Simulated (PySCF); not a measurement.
# C3H7NSSi: the cost of one run

Computed with PySCF 2.14.0, with density-fitted response routines of our own, on a single molecule in the gas phase. Atoms count from 0, in the outputs and in this text.

## 1. The starting structure

13 atoms, charge 0, multiplicity 1; geometry from: GFN2-xTB. The atoms were then displaced at random by about 0.01 Å, so the start is not that level's minimum.

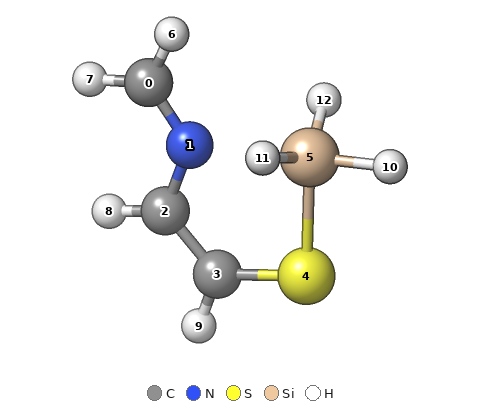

As it starts; carbon grey, nitrogen blue, sulfur yellow, silicon light orange, hydrogen white, atoms numbered.

## 2. Optimising the geometry at PBE0-D3(BJ)/def2-SVP

Job settings and geometry (Å):

```
{"job": {"xc": "PBE0", "basis": "def2-SVP", "d3": "d3bj", "grid": 1, "shake": 0.01, "kind": "geom"}, "charge": 0, "multiplicity": 1}
C     -1.389180    -1.235200     0.566490
N     -0.602010    -0.330720     0.133770
C     -1.004670     0.801050    -0.514210
C     -0.013190     1.684790    -0.924290
S      1.618980     1.453940    -0.697440
Si     1.599450    -0.469510     0.363000
H     -1.001700    -2.078100     1.062040
H     -2.468960    -1.116940     0.437010
H     -2.042420     0.991640    -0.656470
H     -0.326550     2.587520    -1.423150
H      3.073510    -0.542510     0.507760
H      1.378270    -1.529460    -0.607560
H      1.184290    -0.233380     1.742720
```

On the command line:

```console
$ OMP_NUM_THREADS=1 python probes_run.py task.json out
```

One launch serves the whole session: the jobs run in the order shown.

**Question.** How long does this first job take on 1 thread of Arm Neoverse V1, shared host, and how much memory does it need?

About 85 s, with a peak of 0.5 GiB.
